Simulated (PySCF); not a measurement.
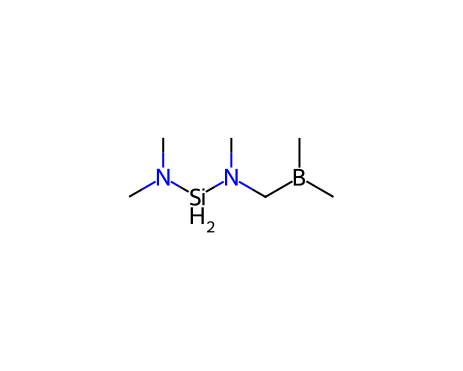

The drawing above gives the connectivity. The computed structure is the end point of a PBE0-D3(BJ)/def2-SVP optimisation. No frequency run is at hand to confirm it as a minimum.

What does the molecule look like in three dimensions?

Formula C₆H₁₉BN₂Si. As SMILES it reads `CB(C)CN(C)[SiH2]N(C)C`. It has no ring. Among its groups: Si–H bond, Si–N bond. The point group is C1. Coordination: 6 C tetrahedral; 1 B trigonal planar; 2 N trigonal planar; 1 Si tetrahedral.

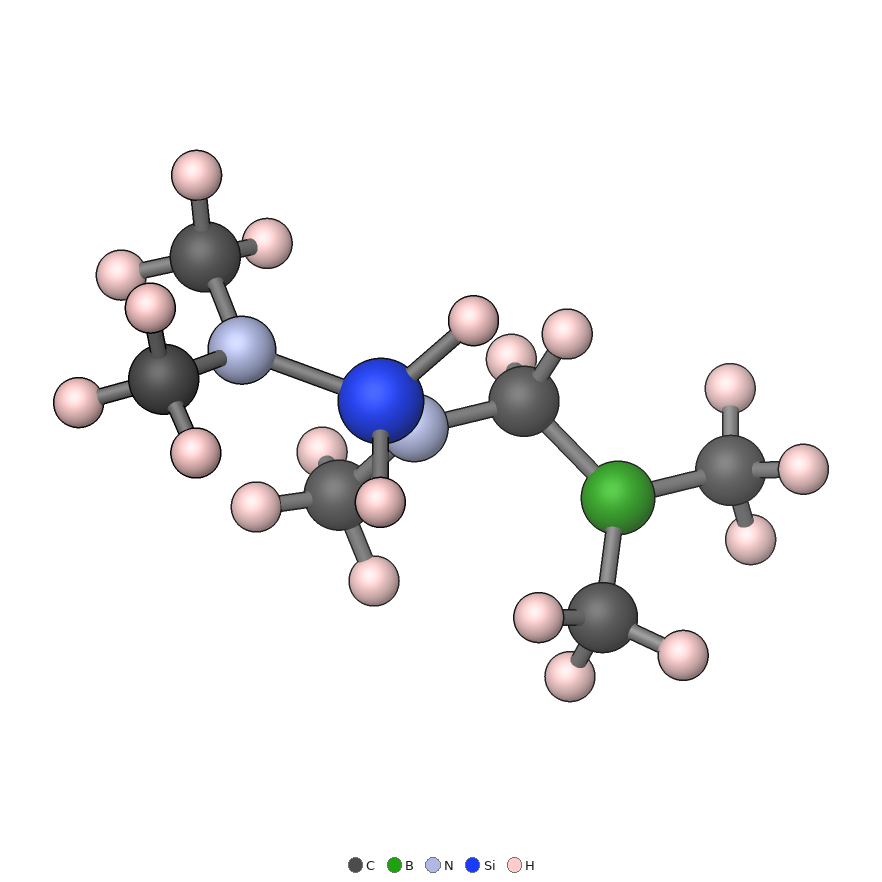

The PBE0-D3(BJ)/def2-SVP geometry optimisation behind this (29 atoms in its input) needed 7 min on one thread of Arm Neoverse V1, with a peak memory of 1.1 GiB. The host was shared with other jobs, which can slow a run.
